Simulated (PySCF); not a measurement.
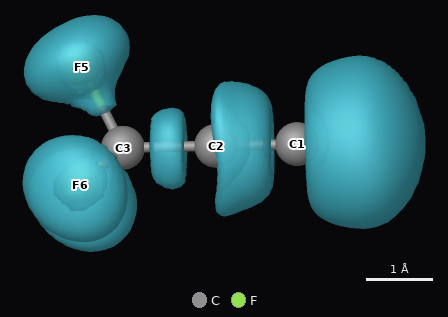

*C3F3 (SMILES [C-]#CC(F)(F)F) (charge −1). Isosurface of the electron localisation function at 0.75 (cyan), seen at a tilt. Only the valence region is drawn (cores and ρ < 0.01 e/Å³ removed).*

Geometry: GFN2-xTB.

Method: PySCF 2.14.0, B3LYP/def2-SVPD, SCF density, gas phase.

```yaml
atoms:
  - { symbol: C, position_ang: [2.2781, -0.0409, -0.0431] }
  - { symbol: C, position_ang: [1.0448, -0.0184, -0.0222] }
  - { symbol: C, position_ang: [-0.3735, 0.0070, 0.0031] }
  - { symbol: F, position_ang: [-0.9735, 1.0986, -0.6185] }
  - { symbol: F, position_ang: [-0.9604, 0.0250, 1.2655] }
  - { symbol: F, position_ang: [-1.0124, -1.0693, -0.6064] }
```

**What do the ELF domains correspond to?**

At this value the surface marks out two regions between bonded C–C atoms (shared pairs), three regions on F in which the atom's valence shell and bonds are merged and one lobe on C, pointing away from the bonds (lone pairs).

Values along some short contacts:
C–C (1.23 Å): the ELF peaks at about 0.90 between the atoms: a multiple bond. C–F (1.39 Å): the ELF peaks at about 0.85 between the atoms: a shared but strongly polarised pair.

The TDDFT B3LYP/def2-SVPD run behind this (6 atoms in its input) took 9.8 s on one thread of Arm Neoverse V2, with a peak memory of 0.52 GiB. The host was shared, so the time is rough.
